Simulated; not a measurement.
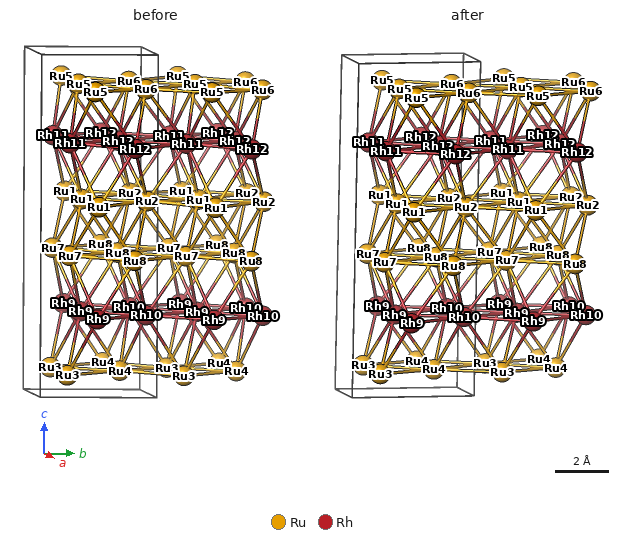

The structure of crystalline Ru2Rh (a generated structure, set up in P1) (coarse preliminary run) before (left) and after (right) a relaxation, at one scale.

The picture is a ball-and-stick view of the cell of the calculation, repeated 2 × 2 × 1 with one cell outlined, seen slightly off an axis.

These are results of DFT PBE, scalar-relativistic, plane waves, PAW, not measurements. Set-up: plane-wave cutoff 420 eV; k-point mesh 8 × 6 × 2; occupations gaussian; smearing width 0.2 eV; no spin polarisation; cell and atoms relaxed; force threshold 0.025 eV/Å; at most 60 steps.

> Describe what moved and what it gained.

The run was cut off at its time limit before the relaxation converged, so the last structure is only a point on the way. The atom that moves furthest relative to the cell is Ru6 (0.20 Å roughly along [−3 2 1]). Largest moves by element: Ru 0.20 Å, Rh 0.07 Å. The volume changes by −0.1 %, with a 2.752 → 2.704 Å (−1.7 %), b 4.581 → 4.782 Å (+4.4 %), c 13.172 → 12.822 Å (−2.7 %), α 91.9° → 89.7°, β 89.0° → 90.1°, γ 90.4° → 89.9°. Among the contacts that change: Ru3–Rh9 2.838 → 2.638 Å, Ru8–Rh10 2.816 → 2.623 Å, Ru3–Rh10 2.810 → 2.639 Å, Ru5–Rh11 2.561 → 2.724 Å. The space group stays P1 (No. 1). Over 1 geometry step the energy falls by 0.742 eV per cell of the calculation. Largest force component: 1.4 eV/Å at the start, 0.43 eV/Å at the end. The pressure goes from 3.37 to 1.57 GPa.

Run time: the PBE cell relaxation behind this (12 atoms in its input) was stopped at its time limit after 8.7 min of wall time on one thread of AMD EPYC (Zen 3), with a peak memory of 0.94 GiB. Launch command: `dft run input.yaml --threads 1 --pin off --max-ram 2560MiB --backend cpu --events-out ev --progress --plain --runs-dir out`. The host was shared, and the program was a development build.
